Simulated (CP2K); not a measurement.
# CH4OSi (SMILES C[Si]O): GFN1-xTB

Aim: the energy change on altering one bond length of CH4OSi at GFN1-xTB, from 2 runs. 

The calculation is run with CP2K 2026.2.

3 further runs of the same task are left out: 2 that didn't finish, 1 set aside as unsound or not needed.

### 1 The system as given

CH4OSi: 7 atoms, total charge 0, spin state singlet. As SMILES, `C[Si]O`. Geometry: relaxed at GFN2-xTB. This is one conformer, not always the lowest.

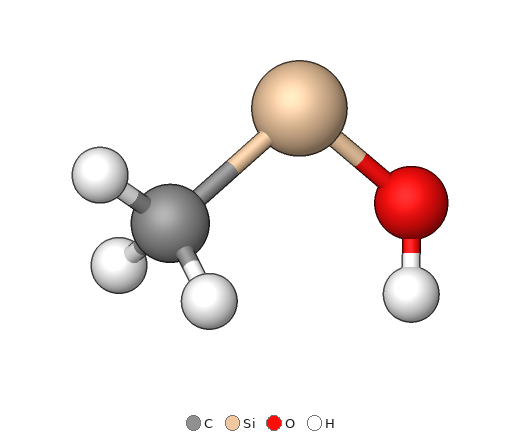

Viewed from a chosen angle; carbon grey, silicon light orange, oxygen red, hydrogen white.

### 2 Energy and gradient at GFN1-xTB

molecule.inp reads:

```
&GLOBAL
  PROJECT_NAME molecule
  RUN_TYPE ENERGY_FORCE
  PRINT_LEVEL MEDIUM
&END GLOBAL
&FORCE_EVAL
  METHOD QS
  &DFT
    &QS
      METHOD XTB
      EPS_DEFAULT 1.0E-10
      &XTB
        GFN_TYPE 1
        CHECK_ATOMIC_CHARGES F
      &END XTB
    &END QS
    &POISSON
      PERIODIC NONE
      POISSON_SOLVER ANALYTIC
    &END POISSON
    &SCF
      SCF_GUESS ATOMIC
      EPS_SCF 1.0E-07
      MAX_SCF 100
      ADDED_MOS 8
      &DIAGONALIZATION
        ALGORITHM STANDARD
      &END DIAGONALIZATION
      &MIXING
        METHOD BROYDEN_MIXING
        ALPHA 0.3
        NBUFFER 8
      &END MIXING
      &SMEAR ON
        METHOD FERMI_DIRAC
        ELECTRONIC_TEMPERATURE [K] 300
      &END SMEAR
    &END SCF
    &PRINT
      &MOMENTS
        PERIODIC F
        REFERENCE COM
        MAX_MOMENT 1
      &END MOMENTS
      &MO ON
        ENERGIES T
        OCCUPATION_NUMBERS T
        NDIGITS 6
        &EACH
          QS_SCF 0
        &END EACH
        ADD_LAST NUMERIC
      &END MO
      &HIRSHFELD OFF
      &END HIRSHFELD
    &END PRINT
  &END DFT
  &SUBSYS
    &CELL
      ABC 15 14.5 14.1
      PERIODIC NONE
    &END CELL
    &COORD
      UNIT bohr
      C     -1.2750927     0.8859414    -0.5553527
      Si     2.1519823     0.0543674    -1.4435996
      O      3.0458228    -1.7890037     0.8481847
      H     -2.5401888    -0.6934539    -0.9577888
      H     -1.9704174     2.4951944    -1.6300211
      H     -1.4827925     1.3476582     1.4473223
      H      2.0706674    -2.3007038     2.2912551
    &END COORD
    &TOPOLOGY
      &CENTER_COORDINATES
      &END CENTER_COORDINATES
    &END TOPOLOGY
  &END SUBSYS
  &PRINT
    &FORCES ON
    &END FORCES
  &END PRINT
&END FORCE_EVAL
```

Launch:

```
$ OMP_NUM_THREADS=1 cp2k.psmp -i molecule.inp -o molecule.out
```

The log of the run (excerpt; [...] marks lines left out):

```text
CP2K| version string:                                       CP2K version 2026.2
[...]
 GLOBAL| Method name                                                        CP2K
[...]
 GLOBAL| Run type                                                   ENERGY_FORCE
[...]
                             - Atoms:                                          7
[...]
                             - Spherical basis functions:                     25
[...]
 Number of electrons:                                                         18
[...]
     1 NoMix/Diag. 0.30E+00    0.0     0.53445047       -10.7543884371 -1.08E+01
[...]
    53 Broy./Diag. 0.30E+00    0.0     0.00000005       -10.8287129746  4.24E-08
  *** SCF run converged in    53 steps ***
[...]
  Fermi energy:                                                -0.26107007627506
[...]
 TB_DIPOLE| Moment [Debye]         -0.07160011       0.02196104      -0.01771624
 TB_DIPOLE| Derivative [a.u.]       0.00000000       0.00000000       0.00000000
[...]
 ENERGY| Total FORCE_EVAL ( QS ) energy [hartree]            -10.828712958026346
 FORCES| Atomic forces [hartree/bohr]
 FORCES|   Atom     x               y               z               |f|
 FORCES|      1 -2.29696634E-03  1.81319928E-03  1.09248096E-03   3.12366142E-03
 FORCES|      2  1.19290773E-02  2.74540684E-03 -1.18444180E-02   1.70332140E-02
 FORCES|      3 -1.16182817E-02 -1.67562464E-03  9.81898707E-03   1.53037478E-02
 FORCES|      4 -2.47147925E-03 -1.47311197E-03  3.00956874E-04   2.89289537E-03
 FORCES|      5 -3.78331670E-03  2.61442392E-03 -9.60506193E-04   4.69800701E-03
 FORCES|      6 -1.17404456E-03  9.02807099E-05  1.36294505E-03   1.80115253E-03
 FORCES|      7  9.41501133E-03 -4.11457414E-03  2.29554243E-04   1.02773953E-02
 FORCES| Sum    -1.00613962E-16  2.32452946E-16  1.95183496E-16
 FORCES| Total atomic force                                       3.19772010E-16
[...]
```

It took 0.3 s on 1 thread of Arm Neoverse V2, shared host.

### 3 The distorted shape

molecule.inp reads:

```
&FORCE_EVAL
    METHOD Quickstep
    &DFT
        &QS
            METHOD XTB
            EPS_DEFAULT 1.0E-10
            &XTB
                GFN_TYPE 1
                CHECK_ATOMIC_CHARGES F
            &END XTB
        &END QS
        # no periodic images
        &POISSON
            PERIODIC NONE
            POISSON_SOLVER ANALYTIC
        &END POISSON
        # self-consistent field
        &SCF
            SCF_GUESS ATOMIC
            EPS_SCF 1.0E-07
            MAX_SCF 100
            ADDED_MOS 8
            &DIAGONALIZATION
                ALGORITHM STANDARD
            &END DIAGONALIZATION
            &MIXING
                METHOD BROYDEN_MIXING
                ALPHA 0.3
                NBUFFER 8
            &END MIXING
            &SMEAR ON
                METHOD FERMI_DIRAC
                ELECTRONIC_TEMPERATURE [K] 300
            &END SMEAR
        &END SCF
        # extra output
        &PRINT
            &MOMENTS
                PERIODIC F
                REFERENCE COM
                MAX_MOMENT 1
            &END MOMENTS
            &MO ON
                ENERGIES T
                OCCUPATION_NUMBERS T
                NDIGITS 6
                &EACH
                    QS_SCF 0
                &END EACH
                ADD_LAST NUMERIC
            &END MO
            &HIRSHFELD OFF
            &END HIRSHFELD
        &END PRINT
    &END DFT
    # atoms, cell and kinds
    &SUBSYS
        &CELL
            ABC 15 15.4 14.6
            PERIODIC NONE
        &END CELL
        &COORD
            UNIT bohr
            C     -0.5797812    -0.7232813     0.5192948
            Si     2.8472938    -1.5548553    -0.3689520
            O      3.7411343    -3.3982265     1.9228322
            H     -1.8448773    -2.3026766     0.1168588
            H     -1.9704174     2.4951944    -1.6300211
            H     -0.7874810    -0.2615646     2.5219699
            H      2.7659789    -3.9099265     3.3659027
        &END COORD
        &TOPOLOGY
            &CENTER_COORDINATES
            &END CENTER_COORDINATES
        &END TOPOLOGY
    &END SUBSYS
    &PRINT
        &FORCES ON
        &END FORCES
    &END PRINT
&END FORCE_EVAL

&GLOBAL
    PROJECT_NAME molecule
    RUN_TYPE ENERGY_FORCE
    PRINT_LEVEL MEDIUM
&END GLOBAL
```

Launch:

```
$ OMP_NUM_THREADS=1 cp2k.psmp -i molecule.inp -o molecule.out
```

The log of the run (excerpt; [...] marks lines left out):

```text
CP2K| version string:                                       CP2K version 2026.2
[...]
 GLOBAL| Method name                                                        CP2K
[...]
 GLOBAL| Run type                                                   ENERGY_FORCE
[...]
                             - Atoms:                                          7
[...]
                             - Spherical basis functions:                     25
[...]
 Number of electrons:                                                         18
[...]
     1 NoMix/Diag. 0.30E+00    0.0     0.54084380       -10.6087787784 -1.06E+01
[...]
    76 Broy./Diag. 0.30E+00    0.0     0.00000006       -10.6824463998 -2.45E-07
  *** SCF run converged in    76 steps ***
[...]
  Fermi energy:                                                -0.32965998235925
[...]
 TB_DIPOLE| Moment [Debye]          0.42779976      -0.77167430       0.43953303
 TB_DIPOLE| Derivative [a.u.]       0.00000000       0.00000000       0.00000000
[...]
 ENERGY| Total FORCE_EVAL ( QS ) energy [hartree]            -10.682446394131578
 FORCES| Atomic forces [hartree/bohr]
 FORCES|   Atom     x               y               z               |f|
 FORCES|      1 -7.65830633E-03  2.58094956E-02 -1.70971275E-02   3.18918718E-02
 FORCES|      2  6.09816963E-03  9.64400405E-03 -1.64811498E-02   2.00455179E-02
 FORCES|      3 -1.44101830E-02 -1.70831537E-04  1.01902974E-02   1.76500629E-02
 FORCES|      4 -6.83975450E-03  7.19784238E-03 -4.71474672E-03   1.09918157E-02
 FORCES|      5  1.89753403E-02 -4.61854152E-02  3.12123803E-02   5.88843680E-02
 FORCES|      6 -5.88825519E-03  7.93090460E-03 -3.51974271E-03   1.04861521E-02
 FORCES|      7  9.72298917E-03 -4.22599987E-03  4.10089022E-04   1.06096073E-02
 FORCES| Sum    -6.93889390E-18  6.93889390E-17 -4.82469967E-18
 FORCES| Total atomic force                                       6.99017227E-17
[...]
```

It took 0.32 s on 1 thread of Arm Neoverse V2, shared host.

### 4 Results

Level: GFN1-xTB.

| quantity | value |
| --- | --- |
| first shape: total energy | -10.82871 Eh |
| first shape: dipole moment (from atomic charges alone) | 0.08 D |
| first shape: HOMO energy | -9.44 eV |
| first shape: LUMO energy | -6.21 eV |
| first shape: HOMO–LUMO gap | 3.24 eV |
| first shape: dispersion energy | -4.36 kJ/mol |
| first shape: largest force on an atom | 0.876 eV/Å |
| distorted shape: total energy | -10.68245 Eh |
| distorted shape: dipole moment (from atomic charges alone) | 0.99 D |
| distorted shape: HOMO energy | -9.65 eV |
| distorted shape: LUMO energy | -8.29 eV |
| distorted shape: HOMO–LUMO gap | 1.36 eV |
| distorted shape: dispersion energy | -4.91 kJ/mol |
| distorted shape: largest force on an atom | 3.028 eV/Å |
| energy change with the C1–H5 bond stretched from 1.088 to 2.176 Å | 3.980 eV |

**Reading.** One bond (distorted shape) is far stretched, which a spin-restricted single reference describes badly. With the C1–H5 bond stretched from 1.088 to 2.176 Å the energy rises by 3.98 eV (92 kcal/mol). The first shape isn't relaxed at this level, so the change isn't measured from a minimum. A restricted reference can't describe the breaking bond well at this length. The largest force (first shape) is 0.88 eV/Å: the shape isn't a stationary point for this species at this level. The dipole (first shape) comes from point charges on the atoms alone, without atomic dipoles, so it is partial. The dipole (distorted shape) comes from point charges on the atoms alone, without atomic dipoles, so it is partial.
